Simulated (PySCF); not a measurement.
Geometry relaxation of BSi$_{2}$H$_{5}$SO$_{3}$

System: BSi$_{2}$H$_{5}$SO$_{3}$, multiplicity 3.
Method: PBE0-D3(BJ)/def2-SVP geometry optimisation, gas phase (PySCF 2.14.0).

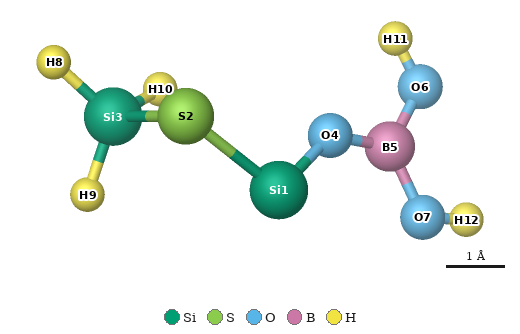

*The structure as given in the input (ball-and-stick view, seen at a tilt; atoms are numbered from 1 in the order of the input).*

The input:
```
{"job": {"xc": "PBE0", "basis": "def2-SVP", "d3": "d3bj", "grid": 2, "kind": "geom", "shake": 0.01}, "charge": 0, "multiplicity": 3}
Si    -0.291248    -1.145831     1.158094
S     -2.149717    -0.006956     1.600070
Si    -2.817636     0.218222    -0.450389
O      0.823535    -0.051665     0.572904
B      2.057364    -0.121138     0.128887
O      2.720393     1.014496    -0.247367
O      2.688459    -1.323092     0.077349
H     -3.945459     1.099082    -0.357137
H     -3.127641    -1.110864    -0.895779
H     -1.727592     0.853703    -1.187735
H      2.222172     1.820899    -0.146406
H      3.585861    -1.274443    -0.235490
```

The first line tells a small driver script what to run in PySCF; the rest is the geometry in Å.

Hardware: 1 CPU thread, shared host.

Launch command:
```bash
OMP_NUM_THREADS=1 python <driver script> task.json out
```

What the program printed:
```
step   0  E = -1229.70451094  max force = 0.043597
step   1  E = -1229.71428442  max force = 0.008789
step   2  E = -1229.71533604  max force = 0.002368
step   3  E = -1229.71548831  max force = 0.002284
step   4  E = -1229.71554818  max force = 0.000986
step   5  E = -1229.71557274  max force = 0.000862
step   6  E = -1229.71558851  max force = 0.000836
step   7  E = -1229.71560094  max force = 0.000538
step   8  E = -1229.71560531  max force = 0.000223
optimisation converged
```

Trajectory as extended XYZ (Å, eV, eV/Å), 9 frames, from step=0 to step=8:
```
12
Properties=species:S:1:pos:R:3:forces:R:3 step=0 energy=-33461.96414
Si   -0.2913   -1.1458    1.1581   -1.1938   0.6678   0.1890
S    -2.1497   -0.0070    1.6001    0.7157  -0.5936   0.1108
Si   -2.8176    0.2182   -0.4504    1.0524  -0.0703   1.0738
O     0.8235   -0.0517    0.5729   -2.0060   0.1219   0.7211
B     2.0574   -0.1211    0.1289    2.2418   0.3282  -0.6659
O     2.7204    1.0145   -0.2474    0.5055  -0.4371  -0.1892
O     2.6885   -1.3231    0.0774   -0.3895  -0.3284   0.1129
H    -3.9455    1.0991   -0.3571   -1.0335   0.6647  -0.0832
H    -3.1276   -1.1109   -0.8958   -0.3601  -0.8759  -0.6634
H    -1.7276    0.8537   -1.1877    0.3295   0.1746  -0.5077
H     2.2222    1.8209   -0.1464   -0.3487   0.2335   0.0900
H     3.5859   -1.2744   -0.2355    0.4866   0.1147  -0.1883
12
Properties=species:S:1:pos:R:3:forces:R:3 step=1 energy=-33462.23009
Si   -0.3260   -1.0154    1.1258   -0.2831   0.2377   0.0122
S    -2.1845   -0.0441    1.6408    0.2758  -0.1544  -0.1050
Si   -2.8726    0.1794   -0.4105    0.3677   0.0009   0.4519
O     0.8496    0.0437    0.5712   -0.2280   0.0815   0.0982
B     2.1288   -0.0940    0.1244    0.2587  -0.1278   0.0458
O     2.8598    0.9955   -0.2357    0.1035   0.0340  -0.0679
O     2.6805   -1.3360    0.0630   -0.0550  -0.0721  -0.0167
H    -4.0832    1.0172   -0.3340   -0.3554   0.1750  -0.0474
H    -3.1582   -1.1548   -0.9620   -0.1174  -0.2500  -0.2246
H    -1.8274    0.8807   -1.1950    0.0810   0.0307  -0.1410
H     2.3819    1.8213   -0.1233   -0.0779   0.0039   0.0138
H     3.5899   -1.3213   -0.2477    0.0301   0.0407  -0.0195
12
Properties=species:S:1:pos:R:3:forces:R:3 step=2 energy=-33462.25870
Si   -0.3211   -0.9428    1.0671   -0.0721   0.0842   0.0116
S    -2.1492    0.0299    1.6099    0.0646  -0.0668  -0.0896
Si   -2.9378    0.1546   -0.4116    0.0718   0.0299   0.1218
O     0.9072    0.0939    0.5911   -0.0931  -0.0016   0.0956
B     2.1888   -0.0878    0.1537    0.0617  -0.0351  -0.1181
O     2.9578    0.9934   -0.1525    0.1056  -0.0175  -0.0033
O     2.6806   -1.3485    0.0098   -0.0363   0.0309   0.0446
H    -4.1700    0.9959   -0.3305   -0.0481  -0.0167  -0.0207
H    -3.2629   -1.2075   -0.9172   -0.0284   0.0016  -0.0297
H    -1.9395    0.8174   -1.2991   -0.0039  -0.0188  -0.0128
H     2.4949    1.8222    0.0001   -0.0360  -0.0042   0.0071
H     3.5898   -1.3482   -0.3038    0.0143   0.0141  -0.0065
12
Properties=species:S:1:pos:R:3:forces:R:3 step=3 energy=-33462.26285
Si   -0.3129   -0.8935    1.0165    0.0498  -0.0220   0.0013
S    -2.1354    0.0551    1.5833   -0.0310  -0.0005  -0.0294
Si   -2.9901    0.1396   -0.4096   -0.0467   0.0269  -0.0238
O     0.9399    0.1351    0.5904    0.0329   0.1175  -0.0218
B     2.2216   -0.0721    0.1542    0.0344  -0.1152   0.0433
O     3.0484    0.9784   -0.1086   -0.0920   0.0324   0.0131
O     2.6696   -1.3458   -0.0051    0.0100  -0.0449  -0.0213
H    -4.2457    0.9528   -0.3097    0.0404  -0.0428   0.0020
H    -3.3162   -1.2321   -0.8995    0.0097   0.0386   0.0239
H    -2.0362    0.8030   -1.3460   -0.0110  -0.0101   0.0198
H     2.6121    1.8198    0.0566    0.0059   0.0267  -0.0049
H     3.5835   -1.3678   -0.3055   -0.0025  -0.0068  -0.0021
12
Properties=species:S:1:pos:R:3:forces:R:3 step=4 energy=-33462.26448
Si   -0.3052   -0.8772    1.0091    0.0261  -0.0507   0.0061
S    -2.1313    0.0648    1.5737   -0.0210   0.0126  -0.0009
Si   -3.0015    0.1414   -0.4110   -0.0432   0.0118  -0.0350
O     0.9551    0.1459    0.5923   -0.0072   0.0147  -0.0068
B     2.2348   -0.0786    0.1575    0.0008   0.0204   0.0333
O     3.0551    0.9780   -0.1003    0.0120  -0.0171  -0.0177
O     2.6764   -1.3545   -0.0060   -0.0059   0.0293  -0.0082
H    -4.2670    0.9349   -0.3029    0.0254  -0.0154   0.0092
H    -3.3176   -1.2321   -0.8981    0.0110   0.0091   0.0146
H    -2.0631    0.8132   -1.3552   -0.0008   0.0032   0.0088
H     2.6132    1.8166    0.0662    0.0063  -0.0113  -0.0031
H     3.5897   -1.3801   -0.3083   -0.0037  -0.0064  -0.0004
12
Properties=species:S:1:pos:R:3:forces:R:3 step=5 energy=-33462.26514
Si   -0.3009   -0.8779    1.0162   -0.0053  -0.0326   0.0045
S    -2.1355    0.0563    1.5743    0.0074   0.0039  -0.0006
Si   -3.0007    0.1430   -0.4123   -0.0107  -0.0005  -0.0091
O     0.9549    0.1510    0.5982    0.0108   0.0396   0.0187
B     2.2341   -0.0761    0.1635   -0.0193  -0.0038  -0.0443
O     3.0568    0.9744   -0.1106    0.0016  -0.0055   0.0128
O     2.6690   -1.3542    0.0000    0.0081   0.0044   0.0136
H    -4.2732    0.9207   -0.2976    0.0003   0.0029   0.0061
H    -3.2995   -1.2294   -0.9097    0.0046  -0.0061  -0.0008
H    -2.0664    0.8337   -1.3462    0.0011   0.0047  -0.0009
H     2.6204    1.8169    0.0503    0.0035  -0.0042  -0.0007
H     3.5797   -1.3860   -0.3090   -0.0022  -0.0030   0.0008
12
Properties=species:S:1:pos:R:3:forces:R:3 step=6 energy=-33462.26557
Si   -0.2953   -0.8742    1.0165   -0.0168  -0.0217   0.0014
S    -2.1353    0.0519    1.5723    0.0149   0.0010  -0.0002
Si   -3.0042    0.1433   -0.4128    0.0046  -0.0083   0.0037
O     0.9573    0.1602    0.5998    0.0107   0.0430   0.0071
B     2.2342   -0.0737    0.1620   -0.0079  -0.0134  -0.0121
O     3.0639    0.9702   -0.1156   -0.0039   0.0006   0.0038
O     2.6624   -1.3549    0.0054    0.0047  -0.0074   0.0024
H    -4.2855    0.9036   -0.2873   -0.0072   0.0080   0.0017
H    -3.2855   -1.2294   -0.9189    0.0024  -0.0048  -0.0056
H    -2.0801    0.8536   -1.3422   -0.0010   0.0023  -0.0028
H     2.6338    1.8164    0.0419    0.0002   0.0007   0.0006
H     3.5725   -1.3945   -0.3043   -0.0006   0.0000   0.0000
12
Properties=species:S:1:pos:R:3:forces:R:3 step=7 energy=-33462.26591
Si   -0.2875   -0.8627    1.0147   -0.0097  -0.0155  -0.0027
S    -2.1322    0.0534    1.5682    0.0043   0.0035   0.0047
Si   -3.0103    0.1407   -0.4132    0.0084  -0.0092   0.0061
O     0.9644    0.1781    0.6069    0.0082   0.0277  -0.0013
B     2.2368   -0.0696    0.1628   -0.0052  -0.0097   0.0041
O     3.0781    0.9643   -0.1163   -0.0017   0.0030  -0.0011
O     2.6493   -1.3559    0.0049    0.0014  -0.0098  -0.0030
H    -4.3040    0.8777   -0.2761   -0.0054   0.0066  -0.0015
H    -3.2689   -1.2341   -0.9264    0.0009  -0.0014  -0.0037
H    -2.1033    0.8726   -1.3429   -0.0011   0.0011  -0.0024
H     2.6587    1.8155    0.0428   -0.0011   0.0025   0.0013
H     3.5574   -1.4075   -0.3086    0.0009   0.0014  -0.0005
12
Properties=species:S:1:pos:R:3:forces:R:3 step=8 energy=-33462.26603
Si   -0.2853   -0.8569    1.0176   -0.0012  -0.0072  -0.0034
S    -2.1310    0.0577    1.5686   -0.0028   0.0025   0.0037
Si   -3.0093    0.1379   -0.4131    0.0064  -0.0039   0.0041
O     0.9664    0.1866    0.6131    0.0023   0.0115  -0.0009
B     2.2354   -0.0673    0.1629   -0.0016  -0.0050   0.0046
O     3.0821    0.9625   -0.1146    0.0012   0.0014  -0.0019
O     2.6392   -1.3557   -0.0021   -0.0010  -0.0042  -0.0030
H    -4.3069    0.8687   -0.2769   -0.0020   0.0020  -0.0020
H    -3.2599   -1.2388   -0.9256   -0.0007   0.0004  -0.0009
H    -2.1067    0.8739   -1.3439   -0.0004   0.0002  -0.0007
H     2.6688    1.8156    0.0502   -0.0012   0.0013   0.0010
H     3.5458   -1.4119   -0.3193    0.0010   0.0011  -0.0006
```

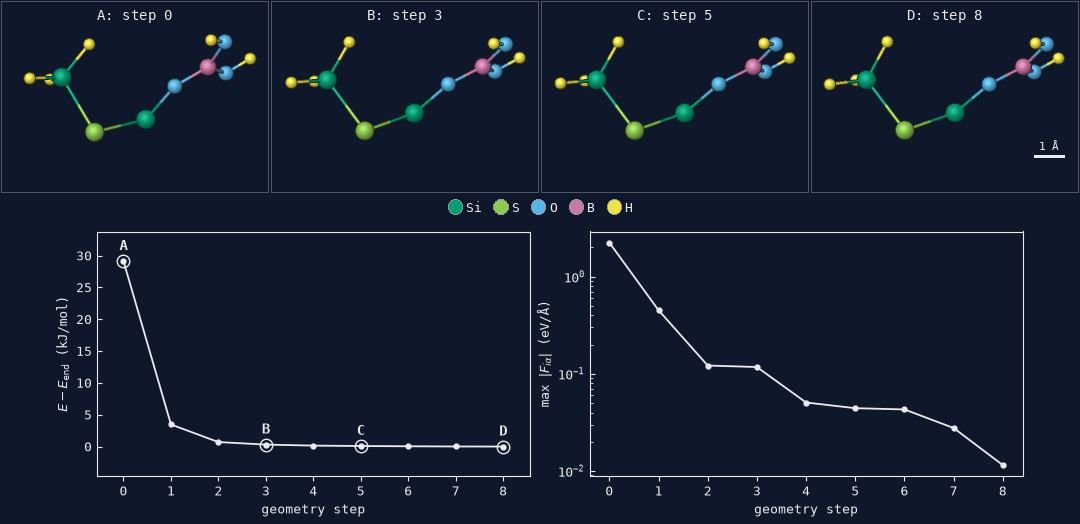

*Frames of the relaxation (ball-and-stick view, seen at a tilt) above the curves, on which the letters mark them (steps are counted from 0).*

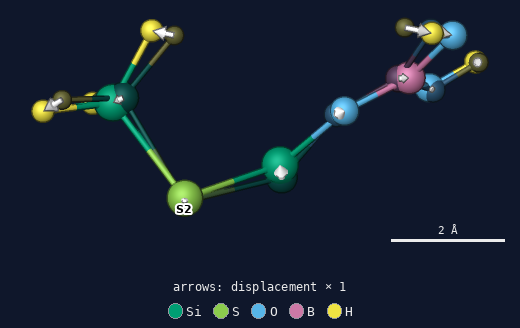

*Start (faint) and end (solid) with the displacements as white arrows, at true length (ball-and-stick view, seen at a tilt). The two geometries are laid on each other by the best rigid fit.*

After 8 geometry steps the energy has fallen by 29.1 kJ/mol. Largest force component: 2.2 eV/Å at the start, 0.011 eV/Å at the end. H11 moves most after the best rigid fit: 0.49 Å. Largest moves by element: H 0.49 Å, O 0.40 Å, Si 0.32 Å, B 0.19 Å, S 0.08 Å. Among the contacts that change: Si1–S2 2.224 → 2.132 Å, Si3–H8 1.434 → 1.495 Å, O4–B5 1.313 → 1.370 Å, Si3–H9 1.436 → 1.490 Å. Among the angles that change: S2–Si1–O4 107.0° → 116.2°, H8–Si3–H9 114.8° → 109.7°, S2–Si3–H9 105.3° → 110.4°. (Atoms are counted from 1 in the order of the input.)

Results in brief:

| quantity | value |
| --- | --- |
| outcome | converged |
| total energy | −1229.715605 hartree |
| ⟨S²⟩ | 2.004 |
| dipole moment | 1.53 D |
| point group | C1 |
| wall time | 2.5 min |
| peak memory | 0.68 GiB |

Hardware: one thread of Arm Neoverse V1. The machine was shared with other jobs.
